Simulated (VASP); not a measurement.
# Blue phosphorene and its bilayer, part 3 of 4

What are the lattice, gap and band positions of blue phosphorene, and what does a second sheet change?

VASP 6.6.1; PBE with D3(BJ); plane waves and PAW (P).

So far, least gap on mesh and path (eV): step 4 (potential and states of the slab) 1.99.

### Step 7. A rigid stacking

System of this step: bilayer of blue phosphorene. The cell holds 4 atoms: 4 P. Cell: a = 3.250 Å, b = 3.250 Å, c = 22.583 Å, α = 90.0°, β = 90.0°, γ = 120.0°. upper sheet same orientation, shifted by (0.00, 0.00). Vacuum lies along c.

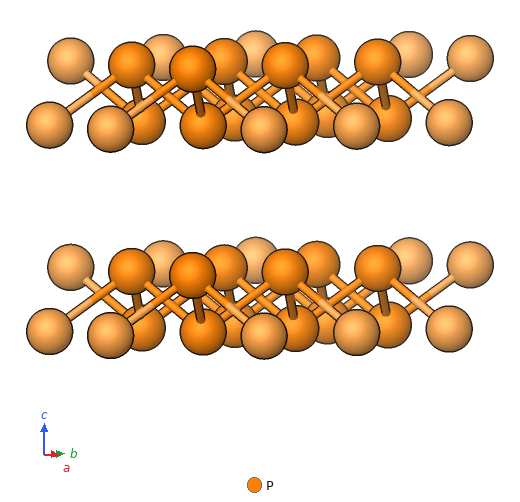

The cell of this step (phosphorus orange). 2×3×1 cells are drawn. Some periodic images of atoms are drawn too.

Two rigid sheets are set at a typed distance in several high-symmetry stackings, to find where to start. The upper sheet is shifted or turned in the plane and never flipped over.

The input, INCAR:

```
SYSTEM = P
PREC = Normal
ENCUT = 350
EDIFF = 1E-05
NELM = 120
ISMEAR = 0
SIGMA = 0.03
LREAL = .FALSE.
ALGO = Fast
GGA = PE
IVDW = 12
NBANDS = 16
LORBIT = 11
LWAVE = .FALSE.
LCHARG = .FALSE.
KPAR = 4
IDIPOL = 3
LDIPOL = .TRUE.
DIPOL = 0.5 0.5 0.5
```

The input, POSCAR:

```
P
1.0
    3.2496853285      0.0000000000      0.0000000000
   -1.6248426642      2.8143100488      0.0000000000
    0.0000000000      0.0000000000     22.5832425816
P
4
Direct
    0.3333333300      0.6666666700      0.3763852800
    0.6666666700      0.3333333300      0.4313650400
    0.3333333300      0.6666666700      0.5686349600
    0.6666666700      0.3333333300      0.6236147200
```

The input, KPOINTS:

```
Automatic mesh
0
Gamma
12 12 1
0 0 0
```

The projector-augmented-wave data sets are P (PBE family, release 64).

Command:

```
$ mpirun -np 4 vasp_std
```

Log:

```text
[banner, memory and clock lines left out]
running    4 mpi-ranks, on    1 nodes
 distrk:  each k-point on    1 cores,    4 groups
 distr:  one band on    1 cores,    1 groups

 POSCAR found type information on POSCAR P
 POSCAR found :  1 types and       4 ions
 LDA part: xc-table for (Slater+PW92), standard interpolation
 POSCAR, INCAR and KPOINTS ok, starting setup
 FFT: planning ... GRIDC
 FFT: planning ... GRID_SOFT
 FFT: planning ... GRID
 WAVECAR not read
 entering main loop
       N       E                     dE             d eps       ncg     rms          rms(c)
DAV:   1     0.996791409435E+02    0.99679E+02   -0.58560E+03   608   0.685E+02
DAV:   2    -0.123395981828E+02   -0.11202E+03   -0.10773E+03   856   0.151E+02
DAV:   3    -0.213834577513E+02   -0.90439E+01   -0.89933E+01   792   0.512E+01
DAV:   4    -0.215820218145E+02   -0.19856E+00   -0.19821E+00   896   0.887E+00
DAV:   5    -0.215876411198E+02   -0.56193E-02   -0.56184E-02   904   0.136E+00    0.102E+01
RMM:   6    -0.214362723941E+02    0.15137E+00   -0.80808E-02   616   0.141E+00    0.610E+00
RMM:   7    -0.213733963701E+02    0.62876E-01   -0.19852E-01   656   0.221E+00    0.278E-01
RMM:   8    -0.213740288712E+02   -0.63250E-03   -0.19825E-02   708   0.907E-01    0.739E-02
RMM:   9    -0.213745454039E+02   -0.51653E-03   -0.47562E-03   831   0.411E-01    0.128E-01
RMM:  10    -0.213745705938E+02   -0.25190E-04   -0.79145E-04   835   0.153E-01    0.282E-01
RMM:  11    -0.213747086404E+02   -0.13805E-03   -0.21289E-04   721   0.877E-02    0.259E-02
RMM:  12    -0.213747350368E+02   -0.26396E-04   -0.46526E-05   674   0.414E-02    0.101E-02
RMM:  13    -0.213747386829E+02   -0.36461E-05   -0.69068E-06   457   0.186E-02
   1 F= -.22478098E+02 E0= -.22478098E+02  d E =-.419616E-16
```

Run time: 3.2 s. Hardware: 4 MPI ranks of Intel Xeon 6975P-C (Granite Rapids), shared host; peak memory 0.69 GiB; 10 s of CPU time.

From OUTCAR (step 7):

```text
   k-points           NKPTS =     19   k-points in BZ     NKDIM =     19   number of bands    NBANDS=     16

   ENCUT  =  350.0 eV  25.72 Ry    5.07 a.u.   4.96  4.96 34.45*2*pi/ulx,y,z

   NELECT =      20.0000    total number of electrons

 E-fermi :  -1.1193

 k-point     1 :       0.0000    0.0000    0.0000
  band No.  band energies     occupation
    ...
      6      -2.0647      2.00000
      7      -2.0647      2.00000
      8      -2.0072      2.00000
      9      -2.0072      2.00000
     10      -1.3816      2.00000
     11       1.9872      0.00000
     12       1.9872      0.00000
     13       2.0130      0.00000
     14       2.0130      0.00000
     15       2.0633      0.00000
    ...

 Edisp (eV)   -1.10336

  Total       0.00426     0.00426    -0.02585     0.00000     0.00000     0.00000
  in kB       0.03302     0.03302    -0.20051     0.00000     0.00000     0.00000
  external pressure =       -0.04 kB  Pullay stress =        0.00 kB

 POSITION                                       TOTAL-FORCE (eV/Angst)
 -----------------------------------------------------------------------------------
     -0.00000      1.87621      8.50000         0.000000      0.000000      0.003840
      1.62484      0.93810      9.74162         0.000000      0.000000     -0.015131
     -0.00000      1.87621     12.84162         0.000000      0.000000      0.015131
      1.62484      0.93810     14.08324        -0.000000      0.000000     -0.003840
 -----------------------------------------------------------------------------------
    total drift:                                0.000000      0.000000      0.000000

  FREE ENERGIE OF THE ION-ELECTRON SYSTEM (eV)
  ---------------------------------------------------
  free  energy   TOTEN  =       -22.4780978095 eV

  energy  without entropy=      -22.4780978095  energy(sigma->0) =      -22.47809781

 vacuum level on the upper side and lower side of the slab         4.193         4.193

[... 4 parts as in an earlier step ...]

[... 12 further parts left out ...]
```

Numbers from this step:

```yaml
electronic_cycles: 13
electrons: 20
free_energy_toten: -22.48 eV
fermi_energy: -1.119 eV
dipole_moment: 0, 0, 0 e·Å
gap_on_the_k_mesh: 0.8959 eV
least_direct_gap_on_the_k_mesh: 1.721 eV
```

Energy at zero smearing: -22.47810 eV.

### Step 8. A rigid stacking

INCAR is that of step 7.

Edit POSCAR of step 7 so:

```diff
@@ -10,3 +10,3 @@
     0.6666666700      0.3333333300      0.4313650400
-    0.3333333300      0.6666666700      0.5686349600
-    0.6666666700      0.3333333300      0.6236147200
+    0.6666666700      0.3333333300      0.5686349600
+    0.0000000000      1.0000000000      0.6236147200
```

KPOINTS is that of step 7.

Command:

```
$ mpirun -np 4 vasp_std
```

Log:

```text
[... set-up lines as in an earlier step ...]
 entering main loop
       N       E                     dE             d eps       ncg     rms          rms(c)
DAV:   1     0.998957020650E+02    0.99896E+02   -0.58513E+03   608   0.685E+02
DAV:   2    -0.122196332588E+02   -0.11212E+03   -0.10815E+03   848   0.150E+02
DAV:   3    -0.211859083023E+02   -0.89663E+01   -0.89164E+01   864   0.511E+01
DAV:   4    -0.213655393057E+02   -0.17963E+00   -0.17942E+00   920   0.846E+00
[...]
RMM:  14    -0.211416740924E+02   -0.18153E-04   -0.29138E-06   387   0.108E-02    0.263E-03
RMM:  15    -0.211416854707E+02   -0.11378E-04   -0.37999E-06   432   0.788E-03    0.341E-03
RMM:  16    -0.211416875094E+02   -0.20387E-05   -0.36030E-07   219   0.480E-03
   1 F= -.22242643E+02 E0= -.22242643E+02  d E =-.193795E-17
```

It took 3.8 s on 4 MPI ranks; peak memory 0.67 GiB.

Parts of OUTCAR (step 8):

```text
 Edisp (eV)   -1.10096

  Total      -0.03418    -0.03418     2.17381    -0.00000     0.00000     0.00000
  in kB      -0.26511    -0.26511    16.86291    -0.00000     0.00000     0.00000
  external pressure =        5.44 kB  Pullay stress =        0.00 kB

 POSITION                                       TOTAL-FORCE (eV/Angst)
 -----------------------------------------------------------------------------------
     -0.00000      1.87621      8.50000         0.000000     -0.000000     -0.127475
      1.62484      0.93810      9.74162         0.000000     -0.000000     -0.481890
      1.62484      0.93810     12.84162        -0.000000      0.000000      0.481890
      0.00000      0.00000     14.08324        -0.000000      0.000000      0.127475
 -----------------------------------------------------------------------------------
    total drift:                               -0.000002      0.000001      0.000154

  FREE ENERGIE OF THE ION-ELECTRON SYSTEM (eV)
  ---------------------------------------------------
  free  energy   TOTEN  =       -22.2426433499 eV

  energy  without entropy=      -22.2426433499  energy(sigma->0) =      -22.24264335

[... 2 parts as in an earlier step ...]

[... 1 further part left out ...]
[key lines of the parts left out:]
E-fermi :  -0.8436
```

Energy at zero smearing: -22.24264 eV.

### Step 9. A rigid stacking

INCAR is that of step 8.

Edit POSCAR of step 8 so:

```diff
@@ -10,3 +10,3 @@
     0.6666666700      0.3333333300      0.4313650400
-    0.6666666700      0.3333333300      0.5686349600
-    0.0000000000      1.0000000000      0.6236147200
+    1.0000000000      0.0000000000      0.5686349600
+    0.3333333300      0.6666666700      0.6236147200
```

KPOINTS is that of step 8.

Command:

```
$ mpirun -np 4 vasp_std
```

Log:

```text
[... set-up lines as in an earlier step ...]
 entering main loop
       N       E                     dE             d eps       ncg     rms          rms(c)
DAV:   1     0.988339091665E+02    0.98834E+02   -0.58567E+03   608   0.685E+02
DAV:   2    -0.128783191504E+02   -0.11171E+03   -0.10779E+03   872   0.150E+02
DAV:   3    -0.213712185388E+02   -0.84929E+01   -0.84500E+01   832   0.502E+01
DAV:   4    -0.215405491384E+02   -0.16933E+00   -0.16913E+00   928   0.825E+00
[...]
RMM:  11    -0.213346573177E+02   -0.13763E-03   -0.23737E-04   710   0.913E-02    0.177E-02
RMM:  12    -0.213346774002E+02   -0.20082E-04   -0.52492E-05   667   0.421E-02    0.102E-02
RMM:  13    -0.213346820429E+02   -0.46427E-05   -0.87182E-06   458   0.190E-02
   1 F= -.22438365E+02 E0= -.22438365E+02  d E =-.970175E-19
```

The job ended after 3.2 s (4 MPI ranks; peak memory 0.68 GiB).

Parts of OUTCAR (step 9):

```text
 Edisp (eV)   -1.10368

  Total       0.27049     0.27049     0.03865     0.00000     0.00000     0.00000
  in kB       2.09827     2.09827     0.29983     0.00000     0.00000     0.00000
  external pressure =        1.50 kB  Pullay stress =        0.00 kB

 POSITION                                       TOTAL-FORCE (eV/Angst)
 -----------------------------------------------------------------------------------
     -0.00000      1.87621      8.50000         0.000000     -0.000000      0.041531
      1.62484      0.93810      9.74162        -0.000000     -0.000000     -0.102299
      0.00000      0.00000     12.84162        -0.000000     -0.000000      0.102299
     -0.00000      1.87621     14.08324        -0.000000      0.000000     -0.041531
 -----------------------------------------------------------------------------------
    total drift:                                0.000003     -0.000002      0.000020

  FREE ENERGIE OF THE ION-ELECTRON SYSTEM (eV)
  ---------------------------------------------------
  free  energy   TOTEN  =       -22.4383651185 eV

  energy  without entropy=      -22.4383651185  energy(sigma->0) =      -22.43836512

[... 2 parts as in an earlier step ...]

[... 1 further part left out ...]
[key lines of the parts left out:]
E-fermi :  -1.0816
```

Energy at zero smearing: -22.43837 eV.

### Step 10. A rigid stacking

INCAR is that of step 9.

Edit POSCAR of step 9 so:

```diff
@@ -10,3 +10,3 @@
     0.6666666700      0.3333333300      0.4313650400
-    1.0000000000      0.0000000000      0.5686349600
+    0.6666666700      0.3333333300      0.5686349600
     0.3333333300      0.6666666700      0.6236147200
```

KPOINTS is that of step 9.

Command:

```
$ mpirun -np 4 vasp_std
```

Log:

```text
[... set-up lines as in an earlier step ...]
 entering main loop
       N       E                     dE             d eps       ncg     rms          rms(c)
DAV:   1     0.996581375463E+02    0.99658E+02   -0.58578E+03   608   0.685E+02
DAV:   2    -0.123273449159E+02   -0.11199E+03   -0.10807E+03   872   0.150E+02
DAV:   3    -0.211372533752E+02   -0.88099E+01   -0.87470E+01   800   0.506E+01
DAV:   4    -0.213295552375E+02   -0.19230E+00   -0.19200E+00   936   0.857E+00
[...]
RMM:  14    -0.211002950749E+02   -0.10020E-04   -0.19621E-06   370   0.937E-03    0.110E-03
RMM:  15    -0.211003116009E+02   -0.16526E-04   -0.51935E-06   449   0.785E-03    0.379E-03
RMM:  16    -0.211003133137E+02   -0.17128E-05   -0.34227E-07   235   0.459E-03
   1 F= -.22201280E+02 E0= -.22201280E+02  d E =-.522761E-22
```

Wall time 3.6 s (4 MPI ranks); peak memory 0.67 GiB.

OUTCAR, selected parts (step 10):

```text
 Edisp (eV)   -1.10097

  Total       0.02586     0.02586     2.58895     0.00000     0.00000     0.00000
  in kB       0.20060     0.20060    20.08328     0.00000     0.00000     0.00000
  external pressure =        6.83 kB  Pullay stress =        0.00 kB

 POSITION                                       TOTAL-FORCE (eV/Angst)
 -----------------------------------------------------------------------------------
     -0.00000      1.87621      8.50000         0.000000      0.000000     -0.140206
      1.62484      0.93810      9.74162        -0.000000     -0.000000     -0.593200
      1.62484      0.93810     12.84162         0.000000     -0.000000      0.593200
     -0.00000      1.87621     14.08324         0.000000     -0.000000      0.140206
 -----------------------------------------------------------------------------------
    total drift:                                0.000000     -0.000000      0.000000

  FREE ENERGIE OF THE ION-ELECTRON SYSTEM (eV)
  ---------------------------------------------------
  free  energy   TOTEN  =       -22.2012804082 eV

  energy  without entropy=      -22.2012804082  energy(sigma->0) =      -22.20128041

[... 2 parts as in an earlier step ...]

[... 1 further part left out ...]
[key lines of the parts left out:]
E-fermi :  -0.8210
```

Energy at zero smearing: -22.20128 eV.

### Step 11. A rigid stacking

INCAR is that of step 10.

Edit POSCAR of step 10 so:

```diff
@@ -10,3 +10,3 @@
     0.6666666700      0.3333333300      0.4313650400
-    0.6666666700      0.3333333300      0.5686349600
-    0.3333333300      0.6666666700      0.6236147200
+    0.0000000000      1.0000000000      0.5686349600
+    0.6666666700      0.3333333300      0.6236147200
```

KPOINTS is that of step 10.

Command:

```
$ mpirun -np 4 vasp_std
```

Log:

```text
[... set-up lines as in an earlier step ...]
 entering main loop
       N       E                     dE             d eps       ncg     rms          rms(c)
DAV:   1     0.995821327618E+02    0.99582E+02   -0.58462E+03   608   0.685E+02
DAV:   2    -0.126397681808E+02   -0.11222E+03   -0.10812E+03   864   0.151E+02
DAV:   3    -0.213881176842E+02   -0.87483E+01   -0.86998E+01   832   0.508E+01
DAV:   4    -0.215773583855E+02   -0.18924E+00   -0.18905E+00   936   0.851E+00
[...]
RMM:  11    -0.213707428073E+02   -0.13805E-03   -0.24058E-04   722   0.881E-02    0.189E-02
RMM:  12    -0.213707641243E+02   -0.21317E-04   -0.49258E-05   675   0.402E-02    0.106E-02
RMM:  13    -0.213707723644E+02   -0.82401E-05   -0.68621E-06   438   0.183E-02
   1 F= -.22474288E+02 E0= -.22474288E+02  d E =-.105898E-18
```

It took 3 s on 4 MPI ranks; peak memory 0.67 GiB.

Parts of OUTCAR (step 11):

```text
 Edisp (eV)   -1.10352

  Total       0.10530     0.10530    -0.11711     0.00000     0.00000     0.00000
  in kB       0.81684     0.81684    -0.90843     0.00000     0.00000     0.00000
  external pressure =        0.24 kB  Pullay stress =        0.00 kB

 POSITION                                       TOTAL-FORCE (eV/Angst)
 -----------------------------------------------------------------------------------
     -0.00000      1.87621      8.50000         0.000000     -0.000000      0.038825
      1.62484      0.93810      9.74162        -0.000000      0.000000     -0.034807
      0.00000      0.00000     12.84162         0.000000      0.000000      0.006662
      1.62484      0.93810     14.08324        -0.000000      0.000000     -0.010680
 -----------------------------------------------------------------------------------
    total drift:                               -0.000002      0.000001     -0.002027

  FREE ENERGIE OF THE ION-ELECTRON SYSTEM (eV)
  ---------------------------------------------------
  free  energy   TOTEN  =       -22.4742878385 eV

  energy  without entropy=      -22.4742878385  energy(sigma->0) =      -22.47428784

[... 2 parts as in an earlier step ...]

[... 1 further part left out ...]
[key lines of the parts left out:]
E-fermi :  -1.0899
```

Energy at zero smearing: -22.47429 eV.

### Step 12. Relaxing the bilayer

The lowest stacking relaxes at the monolayer's lattice.

Edit INCAR of step 11 so:

```diff
@@ -3,3 +3,3 @@
 ENCUT = 350
-EDIFF = 1E-05
+EDIFF = 1E-06
 NELM = 120
@@ -16,2 +16,8 @@
 KPAR = 4
+IBRION = 2
+NSW = 50
+ISIF = 2
+EDIFFG = -0.015
+POTIM = 0.4
+MAXMIX = 40
 IDIPOL = 3
```

Edit POSCAR of step 11 so:

```diff
@@ -10,3 +10,3 @@
     0.6666666700      0.3333333300      0.4313650400
-    0.0000000000      1.0000000000      0.5686349600
+    0.3333333300      0.6666666700      0.5686349600
     0.6666666700      0.3333333300      0.6236147200
```

KPOINTS is that of step 11.

Command:

```
$ mpirun -np 4 vasp_std
```

Log:

```text
[... set-up lines as in an earlier step ...]
 entering main loop
       N       E                     dE             d eps       ncg     rms          rms(c)
[... 5 cycles as in an earlier step ...]
RMM:   6    -0.214362723941E+02    0.15137E+00   -0.80808E-02   608   0.141E+00    0.610E+00
RMM:   7    -0.213733964914E+02    0.62876E-01   -0.19853E-01   608   0.221E+00    0.278E-01
RMM:   8    -0.213740294780E+02   -0.63299E-03   -0.19826E-02   620   0.907E-01    0.739E-02
RMM:   9    -0.213745456940E+02   -0.51622E-03   -0.47553E-03   684   0.411E-01    0.128E-01
RMM:  10    -0.213745708532E+02   -0.25159E-04   -0.78981E-04   678   0.153E-01    0.282E-01
RMM:  11    -0.213747087177E+02   -0.13786E-03   -0.21317E-04   625   0.877E-02    0.258E-02
RMM:  12    -0.213747351243E+02   -0.26407E-04   -0.48042E-05   666   0.412E-02    0.105E-02
RMM:  13    -0.213747378235E+02   -0.26992E-05   -0.84476E-06   577   0.164E-02    0.110E-02
RMM:  14    -0.213747491144E+02   -0.11291E-04   -0.17131E-06   446   0.693E-03    0.103E-02
RMM:  15    -0.213747886009E+02   -0.39486E-04   -0.87982E-06   545   0.117E-02    0.105E-02
RMM:  16    -0.213748221277E+02   -0.33527E-04   -0.16172E-05   588   0.140E-02    0.203E-02
RMM:  17    -0.213748368701E+02   -0.14742E-04   -0.10538E-05   600   0.138E-02    0.322E-02
RMM:  18    -0.213748406894E+02   -0.38193E-05   -0.28123E-06   458   0.882E-03    0.358E-02
RMM:  19    -0.213748477703E+02   -0.70809E-05   -0.19682E-06   443   0.704E-03    0.406E-02
RMM:  20    -0.213748352368E+02    0.12534E-04   -0.12097E-05   595   0.117E-02    0.275E-02
RMM:  21    -0.213748275611E+02    0.76756E-05   -0.17058E-05   660   0.155E-02    0.122E-02
RMM:  22    -0.213748282181E+02   -0.65696E-06   -0.43917E-07   416   0.461E-03
   1 F= -.22478187E+02 E0= -.22478187E+02  d E =-.224782E+02
 curvature:   0.00 expect dE= 0.000E+00 dE for cont linesearch  0.000E+00
 trial: gam= 0.00000 g(F)=  0.141E-04 g(S)=  0.000E+00 ort = 0.000E+00 (trialstep = 0.100E+01)
 search vector abs. value=  0.141E-04
 reached required accuracy - stopping structural energy minimisation
```

Elapsed: 4.2 s, on 4 MPI ranks; peak memory 0.69 GiB; 15 s of CPU time.

From OUTCAR (step 12):

```text
   NELECT =      20.0000    total number of electrons

 E-fermi :  -1.1101

 k-point     1 :       0.0000    0.0000    0.0000
  band No.  band energies     occupation
    ...
      6      -2.0583      2.00000
      7      -2.0583      2.00000
      8      -2.0008      2.00000
      9      -2.0007      2.00000
     10      -1.3750      2.00000
     11       1.9938      0.00000
     12       1.9938      0.00000
     13       2.0196      0.00000
     14       2.0196      0.00000
     15       2.0701      0.00000
    ...

 Edisp (eV)   -1.10336

  Total       0.00430     0.00430    -0.02388     0.00000     0.00000     0.00000
  in kB       0.03336     0.03336    -0.18526     0.00000     0.00000     0.00000
  external pressure =       -0.04 kB  Pullay stress =        0.00 kB

 POSITION                                       TOTAL-FORCE (eV/Angst)
 -----------------------------------------------------------------------------------
     -0.00000      1.87621      8.50000         0.000000      0.000000      0.004548
      1.62484      0.93810      9.74162         0.000000      0.000000     -0.012723
     -0.00000      1.87621     12.84162         0.000000      0.000000      0.012723
      1.62484      0.93810     14.08324         0.000000     -0.000000     -0.004548
 -----------------------------------------------------------------------------------
    total drift:                                0.000000     -0.000000      0.000000

  FREE ENERGIE OF THE ION-ELECTRON SYSTEM (eV)
  ---------------------------------------------------
  free  energy   TOTEN  =       -22.4781873447 eV

  energy  without entropy=      -22.4781873447  energy(sigma->0) =      -22.47818734

 vacuum level on the upper side and lower side of the slab         4.016         4.016

[... 10 parts as in an earlier step ...]

[... 9 further parts left out ...]
```

CONTCAR:

```
P
   1.00000000000000
     3.2496853285000000    0.0000000000000000    0.0000000000000000
    -1.6248426642000000    2.8143100487999999    0.0000000000000000
     0.0000000000000000    0.0000000000000000   22.5832425816000004
  P
     4
Direct
     0.3333333300000021    0.6666666699999979    0.3763852800000009
     0.6666666699999979    0.3333333300000021    0.4313650400000029
     0.3333333300000021    0.6666666699999979    0.5686349599999971
     0.6666666699999979    0.3333333300000021    0.6236147199999991
```

No atom moved by 0.005 Å in the relaxation.

Numbers from this step:

```yaml
electronic_cycles: 22
free_energy_toten: -22.48 eV
fermi_energy: -1.110 eV
dipole_moment: 0, 0, 0 e·Å
gap_on_the_k_mesh: 0.8961 eV
least_direct_gap_on_the_k_mesh: 1.721 eV
```

The start already met the threshold, so nothing moved, which says little where the restoring forces are soft.

(Part 3 of 4 ends here.)

[Lines on the potential files, build, host, timing and source positions are cut from VASP's logs without a mark.]

[Logs are printed without paths, hosts, clocks, repeated set-up lines and the standing remarks that a program may print on its own settings, such as how far it seeks lower states.]

[Hosts, paths, dates, database ids (printed as entryN), source tags and the programs' standing remarks are cut or masked in the printed files.]

[Runs that stopped without an error message from VASP are left out.]

[In band tables of VASP the shares of atoms and orbitals are scaled to a sum of 1 inside the atoms' spheres.]
